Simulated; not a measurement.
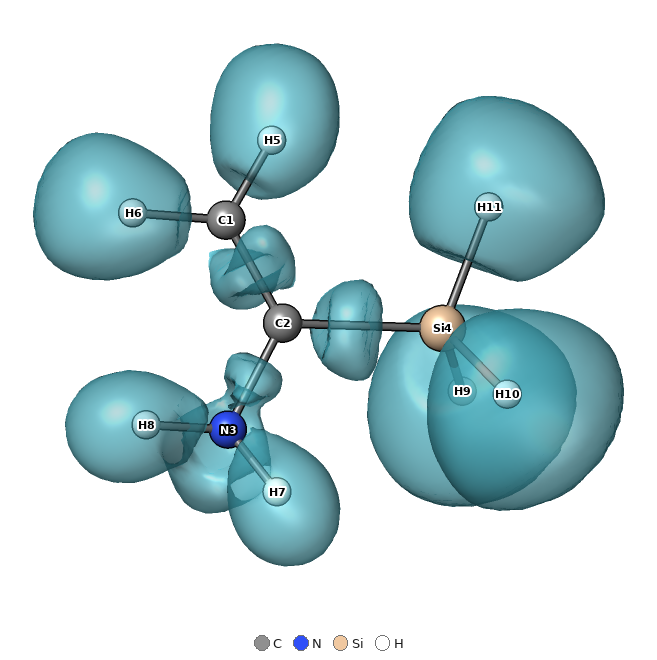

Figure 1: C2H7NSi. Isosurface of the ELF at 0.8 (cyan), seen at a tilt. Core shells and regions of very low density are left out.

Geometry: PBE0-D4/def2-TZVP.

Theory: RKS PBE0-D4/def2-TZVPP.

```json
{"atom": "C", "x (Å)": "0.1880", "y (Å)": "1.4943", "z (Å)": "0.3797"}
{"atom": "C", "x (Å)": "-0.0747", "y (Å)": "0.1826", "z (Å)": "0.3144"}
{"atom": "N", "x (Å)": "-0.6421", "y (Å)": "-0.5426", "z (Å)": "1.3508"}
{"atom": "Si", "x (Å)": "0.2019", "y (Å)": "-0.7262", "z (Å)": "-1.3002"}
{"atom": "H", "x (Å)": "0.5675", "y (Å)": "2.0289", "z (Å)": "-0.4802"}
{"atom": "H", "x (Å)": "0.0168", "y (Å)": "2.0719", "z (Å)": "1.2852"}
{"atom": "H", "x (Å)": "-0.3970", "y (Å)": "-1.5176", "z (Å)": "1.4027"}
{"atom": "H", "x (Å)": "-0.6367", "y (Å)": "-0.0959", "z (Å)": "2.2558"}
{"atom": "H", "x (Å)": "-1.0905", "y (Å)": "-1.1425", "z (Å)": "-1.9072"}
{"atom": "H", "x (Å)": "0.9910", "y (Å)": "-1.9654", "z (Å)": "-1.0448"}
{"atom": "H", "x (Å)": "0.9411", "y (Å)": "0.1557", "z (Å)": "-2.2356"}
```

What do the ELF domains correspond to?

Answer. At this value the surface marks out one region between bonded C–C atoms (shared pairs), one region between bonded C–Si atoms (shared pairs), five regions around hydrogen nuclei and one joined region spread over several atoms (H, N), in which their bonds and any lone pairs are merged.

Values along some short contacts:
C–C (1.34 Å): the ELF peaks at about 0.95 between the atoms; a short, multiple covalent bond. C–N (1.39 Å): the ELF peaks at about 0.90 between the atoms (a covalent bond).

The PBE0-D4/def2-TZVPP single point behind this (11 atoms in its input) took 3 s on 2 threads of AMD EPYC 7B13. Command: `dft run in.yaml --threads 2 --pin off --events-out ev --progress --plain --max-ram 4352MiB`. The host was shared, and the program was a development build.
